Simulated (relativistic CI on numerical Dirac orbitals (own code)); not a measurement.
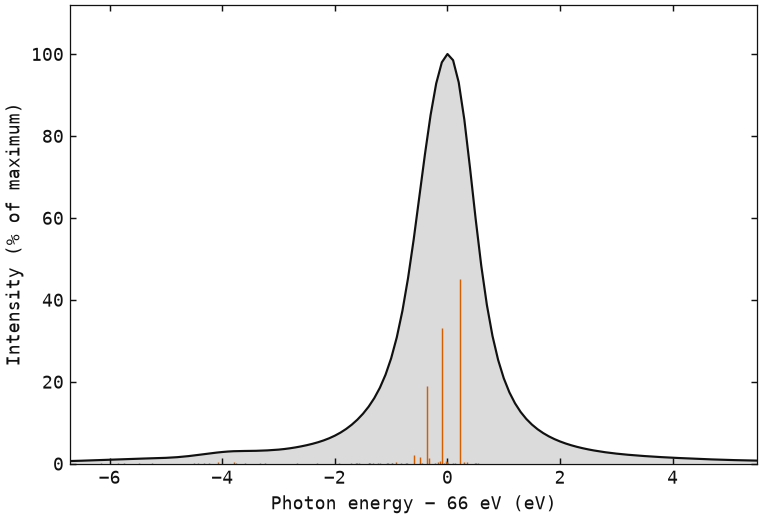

M₂,₃ X-ray absorption of Co V (Co⁴⁺), [Ar] 3d⁵, in a field of Oh symmetry with 10Dq = 5,000 cm⁻¹. Sticks are the strongest transitions, on a scale of their own. Multiplet model: relativistic Dirac–Coulomb–Breit theory, one configuration a step, Slater integrals scaled by 0.7, 80 K, Voigt broadening (Lorentzian 0.8 eV, Gaussian 0.3 eV full widths), computed with a radial Dirac CI code.

Q: Give the peaks, the centroid and the ground-state spin.

A: The main maxima lie at 66.0 eV (100), heights in % of the largest; the centroid is at 65.9 eV. The ground state has S = 2.50.

Limits of the model: free-ion energies, so absolute edge positions are off by a few eV from solids; core and valence shell share one n, so the strongest features autoionise and are far broader and can lie several eV off in experiment.
